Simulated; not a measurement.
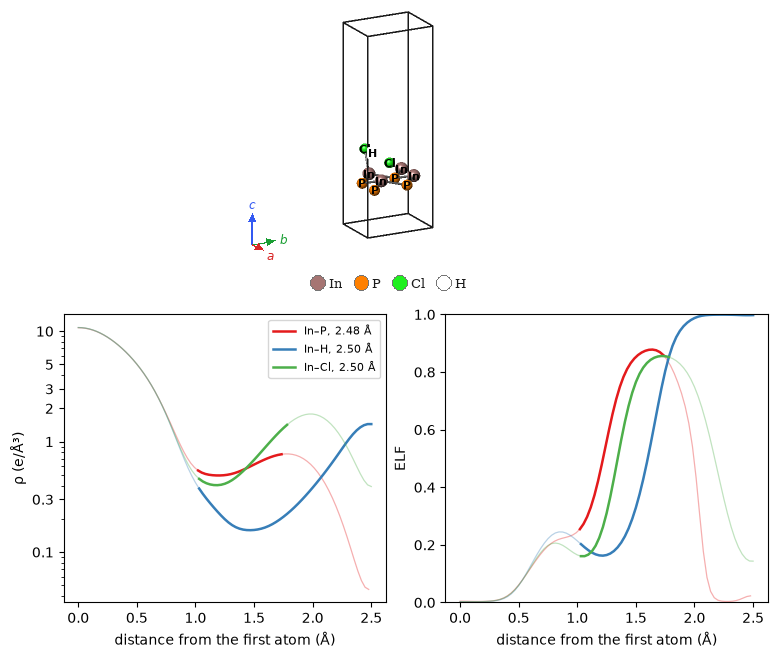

Figure 1: In$_{4}$P$_{4}$HCl (slab). Valence charge density (pseudo) and electron localisation function along straight lines between neighbouring atoms. Thin, pale parts lie inside the atomic spheres. The structure is drawn too.

A point of a scan over the structure, not its minimum; not relaxed (largest force 1.0 eV/Å); PAW files of the earlier set (soft_1).

Theory: DFT PBE+D3(BJ), scalar-relativistic, plane waves, PAW.

The density is the valence pseudo-density of a PAW calculation; it isn't the true density close to the nuclei.

```
In P Cl H
1.0
     8.40557    0.00000    0.00000
    -4.20279    7.27944    0.00000
     0.00000    0.00000   18.50423
In P Cl H
4 4 1 1
Direct
  0.16667 0.33333 0.24342
  0.16667 0.83333 0.24342
  0.66667 0.33333 0.24342
  0.66667 0.83333 0.24342
  0.33333 0.16667 0.21617
  0.33333 0.66667 0.21617
  0.83333 0.16667 0.21617
  0.83333 0.66667 0.21617
  0.00160 0.33333 0.35582
  0.33174 0.33333 0.35582
```

Question: What can be read from the curves?

Answer: In–P (2.48 Å): ρ is about 0.5 e/Å³ halfway; the ELF peaks at about 0.90 in the valence shell of P, 0.8 Å from its nucleus, and is about 0.55 at the midpoint.
In–H (2.50 Å): ρ at the midpoint is about 0.2 e/Å³; the ELF climbs to about 1 towards the hydrogen.
In–Cl (2.50 Å): ρ is about 0.42 e/Å³ halfway; the ELF peaks at about 0.85 in the valence shell of Cl, 0.8 Å from its nucleus, and is about 0.30 at the midpoint.

Cost: the PBE+D3(BJ) single point behind this (10 atoms in its input) took 2.4 min of wall time on one thread of Intel Xeon Platinum 8259CL (Skylake/Cascade Lake), with a peak memory of 1.4 GiB. The command was `dft run input.yaml --threads 1 --pin off --max-ram 3072MiB --backend cpu --events-out ev --progress --plain --runs-dir out`. The host was shared with other jobs. The program was a development build.
